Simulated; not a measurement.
# I(V) of Cr(100) / 5 layers LiH / Pt(100), part 2 of 2

Aim: the current through Cr(100) / 5 layers LiH / Pt(100) against voltage, with the density solved under bias.

unnamed code; plane-wave DFT, PBE+D3(BJ), PAW files; relaxation of a short slab with its lowest layers held; PAW set soft_1 (the session's first sound run).

So far. Step 2 (Relaxing the junction's middle): One spacing between layers goes from 1.94 Å at the start to 1.57 Å. The largest force component on a free atom ends at 0.024 eV/Å, under the tolerance of 0.03, after 9 steps.

## Step 3: The bias sweep

This step: plane-wave DFT, PBE, PAW files; density and current solved under bias between two reservoirs (Landauer), middle relaxed in a short slab, bulk layers laid on; PAW set soft_1.

System of this step: Cr(100) / 5 layers LiH / Pt(100). The cell holds 39 atoms: 16 Cr, 5 H, 5 Li and 13 Pt. Cell: a = 2.884 Å, b = 2.884 Å, c = 68.368 Å, α = 90.0°, β = 90.0°, γ = 90.0°. It derives from LiH and Cr and Pt. Regions: left lead, 16 atoms (16 Cr); barrier, 10 atoms (5 H and 5 Li); right lead, 13 atoms (13 Pt). Vacuum lies along c.

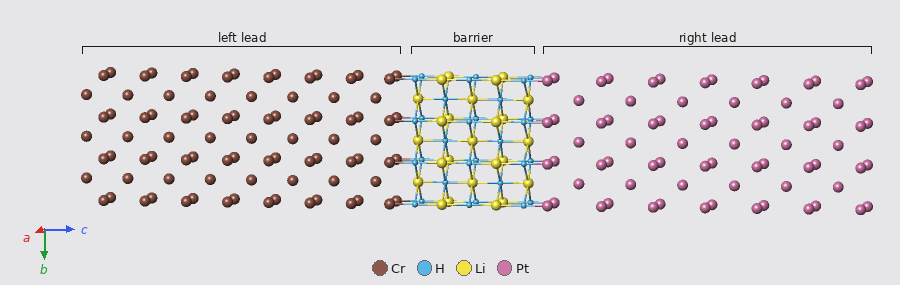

The cell of this step (chromium brown, hydrogen blue, lithium yellow, platinum pink). 1×3×1 cells are drawn. Some periodic images of atoms are drawn too.

Input file input.yaml:

```yaml
crystal:
  lattice:
    - [2.8839, 0.0, 0.0]
    - [0.0, 2.8839, 0.0]
    - [0.0, 0.0, 68.3680553511]
  atoms:
    - { symbol: Cr, position: [0.5, 0.5, 0.1023869988] }
    - { symbol: Cr, position: [0.0, 0.0, 0.1234779892] }
    - { symbol: Cr, position: [0.5, 0.5, 0.1445689796] }
    - { symbol: Cr, position: [0.0, 0.0, 0.16565997] }
    - { symbol: Cr, position: [0.5, 0.5, 0.1867509604] }
    - { symbol: Cr, position: [0.0, 0.0, 0.2078419509] }
    - { symbol: Cr, position: [0.5, 0.5, 0.2289329413] }
    - { symbol: Cr, position: [0.0, 0.0, 0.2500239317] }
    - { symbol: Cr, position: [0.5, 0.5, 0.2711149221] }
    - { symbol: Cr, position: [0.0, 0.0, 0.2922059125] }
    - { symbol: Cr, position: [0.5, 0.5, 0.3132969029] }
    - { symbol: Cr, position: [0.0, 0.0, 0.3343878933] }
    - { symbol: Cr, position: [0.5, 0.5, 0.3554788837] }
    - { symbol: Cr, position: [0.0, 0.0, 0.3765698742] }
    - { symbol: Cr, position: [0.5, 0.5, 0.398188576] }
    - { symbol: Cr, position: [0.0, 0.0, 0.4158609111] }
    - { symbol: H, position: [0.0, 0.0, 0.441824696] }
    - { symbol: Li, position: [0.5, 0.5, 0.441516714] }
    - { symbol: H, position: [0.5, 0.5, 0.469377443] }
    - { symbol: Li, position: [0.0, 0.0, 0.4692428107] }
    - { symbol: H, position: [0.0, 0.0, 0.4972437421] }
    - { symbol: Li, position: [0.5, 0.5, 0.4971372837] }
    - { symbol: H, position: [0.5, 0.5, 0.525635617] }
    - { symbol: Li, position: [0.0, 0.0, 0.524816237] }
    - { symbol: H, position: [0.0, 0.0, 0.5530162773] }
    - { symbol: Li, position: [0.5, 0.5, 0.5542185469] }
    - { symbol: Pt, position: [0.0, 0.0, 0.5772517512] }
    - { symbol: Pt, position: [0.5, 0.5, 0.6058868252] }
    - { symbol: Pt, position: [0.0, 0.0, 0.6324073867] }
    - { symbol: Pt, position: [0.5, 0.5, 0.6589279481] }
    - { symbol: Pt, position: [0.0, 0.0, 0.6854485096] }
    - { symbol: Pt, position: [0.5, 0.5, 0.711969071] }
    - { symbol: Pt, position: [0.0, 0.0, 0.7384896325] }
    - { symbol: Pt, position: [0.5, 0.5, 0.7650101939] }
    - { symbol: Pt, position: [0.0, 0.0, 0.7915307554] }
    - { symbol: Pt, position: [0.5, 0.5, 0.8180513169] }
    - { symbol: Pt, position: [0.0, 0.0, 0.8445718783] }
    - { symbol: Pt, position: [0.5, 0.5, 0.8710924398] }
    - { symbol: Pt, position: [0.0, 0.0, 0.8976130012] }
kpoints:
  mp_grid: { grid: [7, 7, 1] }
hamiltonian:
  xc: pbe
  pseudopotentials: { kind: paw, paw: { folder: soft_1 } }
scf:
  occupations: { method: fermi_dirac, width: 0.1 }
  max_iter: 80
output:
  current_voltage:
    leads: [[5, 7], [33, 35]]
    bias: [0.5, -0.5, 1.0, -1.0]
    kmesh: [20, 20]
    de: 0.036
    electrode_ends: [15, 26]
  write_potential: true
  write_density: true
  volumetric_format: npy
  elf: true
```

Run with:

```bash
dft run input.yaml --threads 4 --pin off --max-ram 15360MiB --backend cpu --events-out ev --progress --plain --runs-dir out
```

Numbers of over 12 decimals in the logs are rounded to 6 here.

The log of the run:

```text
[...]
Crystal: 39 atoms, lattice volume = 568.609 Å³
Basis set: ecut = 420 eV, 11073 PW (Γ)
Bands: 287, of which v1, the nominal top of the filled ones, is band 239 counted from 1 (238 counted from 0)
Symmetry: 8 space group operations
[...]
k-points: 10 of 49
[...]
SCF iter   1: F=—  HF=-218021.235149 eV  |F-HF|=—  |Δ(HF+E_count)|=         —  Δρ=1.67e-1  dr2=2.31e4  ethr=3.10e-3  ⟨swp⟩=7.3  Hψ=11061  notcnv=0
[...]
SCF iter  16: F=-217967.866764 eV  HF=-217967.866764 eV  |F-HF|=8.37e-8  |Δ(HF+E_count)|=   1.77e-8  Δρ=2.52e-6  dr2=9.55e-8  ethr=2.09e-11  ⟨swp⟩=6.1  Hψ=8714  notcnv=0
SCF 1 converged in 16 iterations: F = -217967.866764 eV  dr2 = 9.55e-8
[...]
bias +0 V, iteration  1: dr2 8.85e-1 eV, mean Fermi level 13.8949 eV
bias +0 V, iteration  2: dr2 2.95e-2 eV, mean Fermi level 13.8963 eV
bias +0 V, iteration  3: dr2 1.72e-3 eV, mean Fermi level 13.8954 eV
bias +0 V, iteration  4: dr2 4.16e-4 eV, mean Fermi level 13.8966 eV
bias +0 V, iteration  5: dr2 2.61e-4 eV, mean Fermi level 13.8967 eV
bias +0 V, iteration  6: dr2 9.97e-5 eV, mean Fermi level 13.8968 eV
bias +0 V, iteration  7: dr2 7.69e-6 eV, mean Fermi level 13.8969 eV
bias +0 V, iteration  8: dr2 1.63e-6 eV, mean Fermi level 13.8970 eV
bias +0 V, iteration  9: dr2 3.24e-7 eV, mean Fermi level 13.8970 eV
bias +0 V, iteration 10: dr2 6.88e-8 eV, mean Fermi level 13.8970 eV
bias +0.5 V, iteration  1: dr2 2.09e3 eV, mean Fermi level 13.9163 eV
bias +0.5 V, iteration  2: dr2 3.49e2 eV, mean Fermi level 13.9045 eV
bias +0.5 V, iteration  3: dr2 3.25e1 eV, mean Fermi level 13.8914 eV
bias +0.5 V, iteration  4: dr2 1.53e0 eV, mean Fermi level 13.8951 eV
bias +0.5 V, iteration  5: dr2 2.09e-1 eV, mean Fermi level 13.8953 eV
bias +0.5 V, iteration  6: dr2 1.13e-2 eV, mean Fermi level 13.8965 eV
bias +0.5 V, iteration  7: dr2 3.90e-3 eV, mean Fermi level 13.8968 eV
bias +0.5 V, iteration  8: dr2 1.09e-3 eV, mean Fermi level 13.8968 eV
bias +0.5 V, iteration  9: dr2 2.25e-4 eV, mean Fermi level 13.8969 eV
bias +0.5 V, iteration 10: dr2 7.54e-5 eV, mean Fermi level 13.8970 eV
bias +0.5 V, iteration 11: dr2 3.71e-6 eV, mean Fermi level 13.8970 eV
bias +0.5 V, iteration 12: dr2 7.17e-7 eV, mean Fermi level 13.8970 eV
bias +0.5 V, iteration 13: dr2 2.63e-7 eV, mean Fermi level 13.8970 eV
bias +0.5 V, iteration 14: dr2 5.81e-8 eV, mean Fermi level 13.8970 eV
bias -0.5 V, iteration  1: dr2 6.46e-3 eV, mean Fermi level 13.8968 eV
bias -0.5 V, iteration  2: dr2 8.21e-3 eV, mean Fermi level 13.8960 eV
bias -0.5 V, iteration  3: dr2 6.17e-3 eV, mean Fermi level 13.8956 eV
bias -0.5 V, iteration  4: dr2 2.33e-3 eV, mean Fermi level 13.8953 eV
bias -0.5 V, iteration  5: dr2 7.40e-4 eV, mean Fermi level 13.8951 eV
bias -0.5 V, iteration  6: dr2 2.76e-4 eV, mean Fermi level 13.8950 eV
bias -0.5 V, iteration  7: dr2 2.73e-5 eV, mean Fermi level 13.8950 eV
bias -0.5 V, iteration  8: dr2 5.85e-5 eV, mean Fermi level 13.8950 eV
bias -0.5 V, iteration  9: dr2 3.76e-5 eV, mean Fermi level 13.8951 eV
bias -0.5 V, iteration 10: dr2 5.66e-6 eV, mean Fermi level 13.8950 eV
bias -0.5 V, iteration 11: dr2 8.62e-7 eV, mean Fermi level 13.8950 eV
bias -0.5 V, iteration 12: dr2 1.95e-8 eV, mean Fermi level 13.8950 eV
bias +1 V, iteration  1: dr2 1.41e-1 eV, mean Fermi level 13.8995 eV
bias +1 V, iteration  2: dr2 2.40e-2 eV, mean Fermi level 13.8925 eV
bias +1 V, iteration  3: dr2 4.43e-3 eV, mean Fermi level 13.8932 eV
bias +1 V, iteration  4: dr2 7.10e-4 eV, mean Fermi level 13.8930 eV
[...]
bias -1 V, iteration  1: dr2 3.92e-2 eV, mean Fermi level 13.9000 eV
bias -1 V, iteration  2: dr2 3.43e-2 eV, mean Fermi level 13.8943 eV
bias -1 V, iteration  3: dr2 2.44e-2 eV, mean Fermi level 13.8921 eV
bias -1 V, iteration  4: dr2 8.18e-3 eV, mean Fermi level 13.8916 eV
bias -1 V, iteration  5: dr2 2.77e-3 eV, mean Fermi level 13.8913 eV
bias -1 V, iteration  6: dr2 1.04e-3 eV, mean Fermi level 13.8914 eV
bias -1 V, iteration  7: dr2 3.50e-4 eV, mean Fermi level 13.8914 eV
bias -1 V, iteration  8: dr2 8.56e-5 eV, mean Fermi level 13.8915 eV
bias -1 V, iteration  9: dr2 1.63e-5 eV, mean Fermi level 13.8915 eV
bias -1 V, iteration 10: dr2 1.49e-6 eV, mean Fermi level 13.8915 eV
bias -1 V, iteration 11: dr2 2.41e-7 eV, mean Fermi level 13.8915 eV
bias -1 V, iteration 12: dr2 5.44e-8 eV, mean Fermi level 13.8915 eV
transmission: 317 of 3168 steps passed
transmission: 635 of 3168 steps passed
[...]
transmission: 3234 of 3234 steps passed
[...]
SCF converged after 16 iterations
Free energy (F): -217967.866764 eV
[...]
Internal energy: -217966.705560 eV  (E = F + TS)
E sigma→0 (E₀):  -217967.286162 eV
Entropy (-TS):   -1.161203 eV (-29.774 meV/atom)
Fermi energy:    13.892840 eV
[...]
--- Band table (eV; the first three rows and the last of 10) ---
  k-point 0: bands = [... 235 lower, 13.5724, 13.6009, 13.6009, 13.6221, 13.6632, 13.6632, 13.7091, 13.7415, ... 44 higher]
  k-point 1: bands = [... 235 lower, 13.4933, 13.5771, 13.5804, 13.6967, 13.7659, 13.7875, 13.8337, 13.9066, ... 44 higher]
  k-point 2: bands = [... 235 lower, 13.5479, 13.5673, 13.6830, 13.7439, 13.8254, 13.8478, 13.9397, 14.0202, ... 44 higher]
  k-point 9: bands = [... 235 lower, 14.2107, 14.2429, 14.4919, 14.5810, 14.6561, 14.8029, 14.8042, 14.8508, ... 44 higher]
--- Current–voltage curve ---
  leads      : [5, 7] from 7.00 to 25.75 and [33, 35] from 41.42 to 61.37 Å, reservoirs outside 18.93 and 48.68
  electrodes : end at 28.43 and 39.47 Å
  density    : 331 bands, filled at a thermal energy of 1.000e-1 eV; current at 300 K
  bias (V)   current (A)   every other point   every other energy   edges, levels   drop (V)   electrons moved   misfit (meV)   iterations
        +0      0.0000e0            0.0000e0             0.0000e0        0.0000e0     +0.000            0.00e0           42.4   10
      +0.5     5.6301e-8           5.0077e-8            5.6266e-8      2.6902e-10     +0.499           3.56e-3           42.9   14
      -0.5    -6.6711e-8          -6.7451e-8           -6.6964e-8       6.4911e-9     -0.497          -3.22e-3           43.3   12
        +1     1.1675e-7           1.0571e-7            1.1740e-7      9.7715e-10     +0.999           8.18e-3           43.1   10
        -1    -2.2407e-7          -2.5944e-7           -2.2421e-7       9.7353e-9     -0.994          -6.08e-3           44.1   12
  At 0 V the conductance is 1.2752e-7 S, 1.5333e12 S/m².
```

Run time: 50 min. Hardware: 4 threads of Arm Neoverse V1, shared host; peak memory 4.9 GiB; 2.6 h of CPU time.

The column dr2 measures how far the density is from self-consistency, as an energy; F and HF (Harris–Foulkes) agree once it is small.

Numbers from this step:

- free energy: -217967.8668 eV
- energy at zero smearing: -217967.2862 eV
- Fermi energy: 13.89 eV
- conductance at 0 V: 1.53e12 S/m²
- conductance at 0 V per cell: 0.001646 G₀
- current at 0.5 V: 5.63e-8 A
- voltage drop at 0.5 V: 0.4993 V
- current at -0.5 V: -6.67e-8 A
- voltage drop at -0.5 V: -0.4973 V
- current at 1 V: 1.17e-7 A
- voltage drop at 1 V: 0.9986 V
- current at -1 V: -2.24e-7 A
- voltage drop at -1 V: -0.9944 V
- cell area: 8.317 Å²
- I/V at the lowest positive bias, per cell: 0.001453 G₀

Cell area 8.317 Å². The current through one cell, I by bias:

```
bias (V)  current through one cell, I (nA)
  -1.000                              -224
  -0.500                             -66.7
   0.000                                 0
   0.500                              56.3
   1.000                               117
```

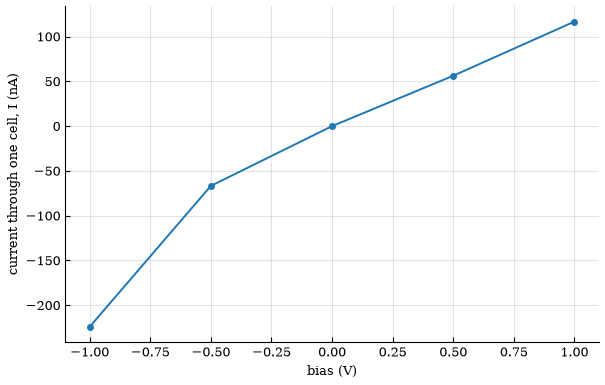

Current through one cell, I, plotted against bias.

Curves for up to five of the biases; the window between the two Fermi levels is ±V/2. Table of transmission per spin, zone mean by energy, zero at the mean Fermi level; read off at these points:

| energy (eV) | 0 V | 0.5 V | -0.5 V | 1 V | -1 V |
| --- | --- | --- | --- | --- | --- |
| -0.70 | - | - | - | 0.00165 | 1.9e-4 |
| -0.60 | - | - | - | 0.00163 | 0.00276 |
| -0.50 | - | 2.6e-4 | 1.6e-4 | 0.00277 | 0.00109 |
| -0.43 | - | 2.0e-4 | 9.0e-4 | 0.00797 | 0.00110 |
| -0.40 | - | 1.8e-4 | 8.8e-4 | 0.00215 | 0.00114 |
| -0.36 | - | 1.4e-4 | 0.0116 | 5.2e-4 | 0.00135 |
| -0.30 | - | 1.0e-4 | 0.00226 | 4.4e-4 | 0.00121 |
| -0.20 | 9.0e-4 | 6.8e-5 | 0.00107 | 2.8e-4 | 0.00142 |
| -0.10 | 0.00631 | 9.1e-5 | 0.00156 | 1.8e-4 | 0.00176 |
| -0.07 | 0.00794 | 1.1e-4 | 0.00115 | 1.5e-4 | 0.00188 |
| 0.00 | 0.00133 | 2.3e-4 | 0.00149 | 1.8e-4 | 0.00206 |
| 0.10 | 0.00157 | 0.00195 | 0.00197 | 3.1e-4 | 0.00270 |
| 0.18 | 0.00168 | 0.00529 | 0.00246 | 2.8e-4 | 0.00341 |
| 0.20 | 0.00193 | 0.00316 | 0.00249 | 4.4e-4 | 0.00365 |
| 0.30 | - | 0.00241 | 0.00353 | 0.00284 | 0.00500 |
| 0.40 | - | 0.00477 | 0.00517 | 0.00361 | 0.00563 |
| 0.43 | - | 0.0128 | 0.00551 | 0.00465 | 0.00606 |
| 0.50 | - | 0.00701 | 0.00747 | 0.00252 | 0.00622 |
| 0.60 | - | - | - | 0.00560 | 0.00780 |
| 0.70 | - | - | - | 0.00770 | 0.0145 |

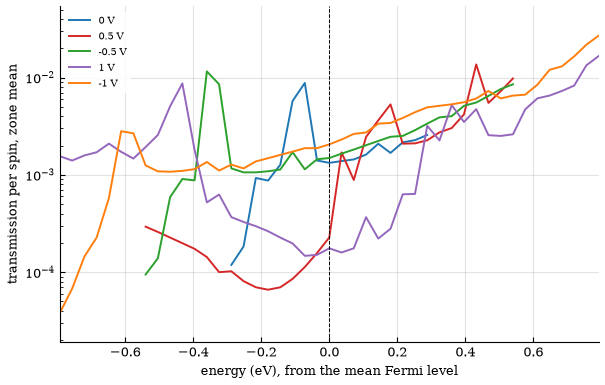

Transmission per spin, zone mean against energy.

Table of open channels of the leads at 0 V, zone mean by energy, zero at the Fermi level:

| energy (eV) | channels left | channels right |
| --- | --- | --- |
| -0.288 | 1.22 | 2.56 |
| -0.252 | 1.24 | 2.55 |
| -0.216 | 1.25 | 2.48 |
| -0.180 | 1.24 | 2.5 |
| -0.144 | 1.25 | 2.41 |
| -0.108 | 1.29 | 2.37 |
| -0.072 | 1.30 | 2.29 |
| -0.036 | 1.31 | 2.19 |
| 0.000 | 1.34 | 2.08 |
| 0.036 | 1.34 | 1.84 |
| 0.072 | 1.34 | 1.77 |
| 0.108 | 1.34 | 1.81 |
| 0.144 | 1.49 | 1.73 |
| 0.180 | 1.45 | 1.69 |
| 0.216 | 1.49 | 1.67 |
| 0.252 | 1.56 | 1.66 |
| 0.288 | 1.57 | 1.49 |

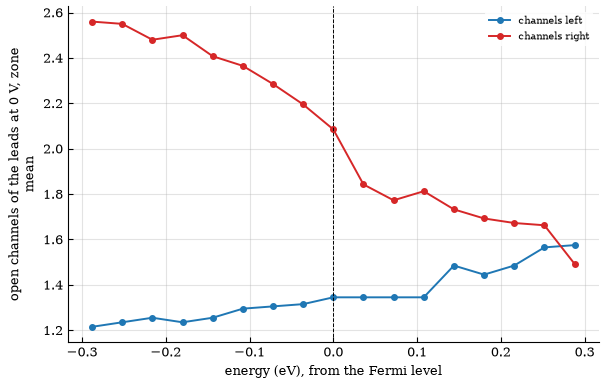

Open channels of the leads at 0 V, zone mean, plotted against energy.

The Hartree potential energy less that at 0 V, planar mean by z:

```csv
z (Å),0.5 V (eV),-0.5 V (eV),1 V (eV),-1 V (eV)
0,0.0127,-0.0134,0.0201,-0.0295
10,0.250,-0.252,0.496,-0.506
20,0.250,-0.250,0.496,-0.502
30,0.229,-0.226,0.461,-0.449
40,-0.253,0.250,-0.510,0.499
50,-0.250,0.247,-0.503,0.492
60,-0.250,0.248,-0.503,0.494
```

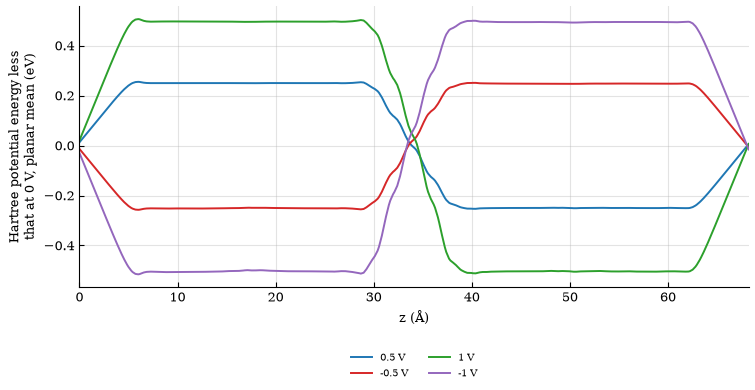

Hartree potential energy less that at 0 V, planar mean, plotted against z.

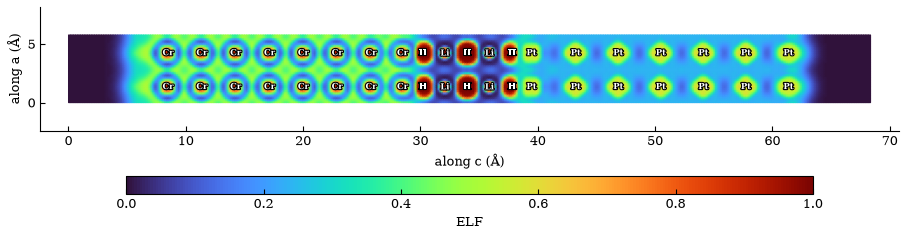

ELF in the ca plane at fractional y = 0.000, with atoms of Cr and H and Li and Pt within 0.2 Å of it. It is the smooth field of the valence electrons, not physical close to the nuclei. The map starts off the cell's origin, so that atoms lie inside it.

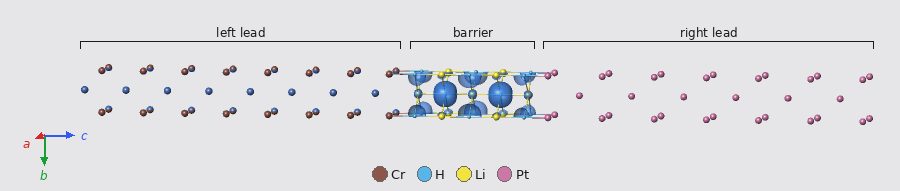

Surface of ELF = 0.85.

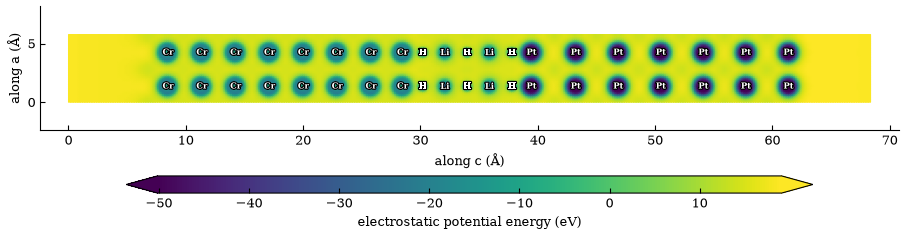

Electrostatic potential energy in the ca plane at fractional y = 0.000, with atoms of Cr and H and Li and Pt within 0.2 Å of it. With pseudopotentials it is smooth inside the atoms' cores, unlike the true potential. The map starts off the cell's origin, so that atoms lie inside it.

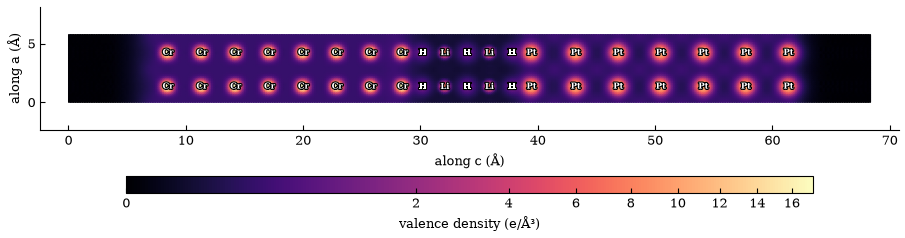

Valence density in the ca plane at fractional y = 0.000, with atoms of Cr and H and Li and Pt within 0.2 Å of it. It is the smooth field of the valence electrons, not physical close to the nuclei. The map starts off the cell's origin, so that atoms lie inside it. The colour scale is stretched toward low values.

The biased cycles converged, and the potential of a lead differs from one period to the next by at most 44 meV, within some hundredths of an eV as wanted.

By hand: at 1 V the transmission averages 0.00158 per spin between −V/2 and V/2, so I ≈ G0 T V = 7.748×10⁻⁵ S × 0.00158 × 1 V = 1.2e-7 A, against 1.2e-7 A from the program's sum.

## Step 4: Differences of the sweep

This step: plane-wave DFT, PBE, PAW files; density and current solved under bias between two reservoirs (Landauer), differences of the sweep; PAW set soft_1.

The dI/dV by differences by bias:

```csv
bias (V),dI/dV by differences (G0 a cell)
-0.750,0.00406
-0.250,0.00172
0.250,0.00145
0.750,0.00156
```

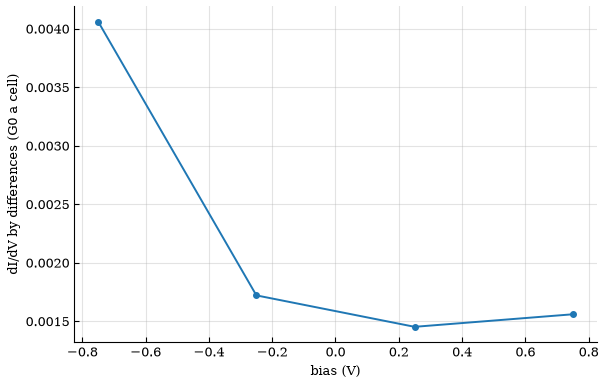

dI/dV by differences against bias.

Rectification, by row:

```csv
|V| (V),I(+V) / |I(-V)|
0.5,0.844
1,0.5211
```

## Step 5: Summary of results

```json
{
 "conductance at 0 V": "1.5e12 S/m²",
 "current density at -1 V": "-2.69e12 A/m²",
 "current density at -0.5 V": "-8.02e11 A/m²",
 "current density at 0.5 V": "6.77e11 A/m²",
 "current density at 1 V": "1.40e12 A/m²",
 "voltage drop at 1 V": "0.999 V"
}
```

What this shows: The junction passes 1.4e12 A/m² at 1 V and has a conductance of 1.5e12 S/m² at 0 V. With 0.0016 G0 per surface cell the junction is in the tunnelling regime. 99.9 % of the bias falls between the cuts in the two leads at 1 V, the rest at the reservoirs. From 0.5 to 1 V in size, I/V changes by a factor of 1.0 on the positive branch (near linear) and 1.7 on the negative one (superlinear). At ±1 V the current is 1.9 times larger when the upper lead has the higher Fermi level, and the half mesh gives the same sense (2.5). On every other k-point the current differs by up to 16 % (at -1 V), so the mesh isn't converged. A semilocal functional makes the barrier's gap too small, which is expected to leave the current too high. Spin-orbit coupling is left out, which matters for Pt. The runs have no spin polarisation, although Cr can order magnetically, which would change the channels. The LiH is strained by -0.11 % in plane. Pt(100) is stretched by 4.0 % in plane to fit Cr(100), at its own atomic volume.

[Logs are printed without paths, hosts, clocks, repeated set-up lines and the standing remarks that a program may print on its own settings, such as how far it seeks lower states.]

[Hosts, paths, dates, database ids (printed as entryN), source tags and the programs' standing remarks are cut or masked in the printed files.]
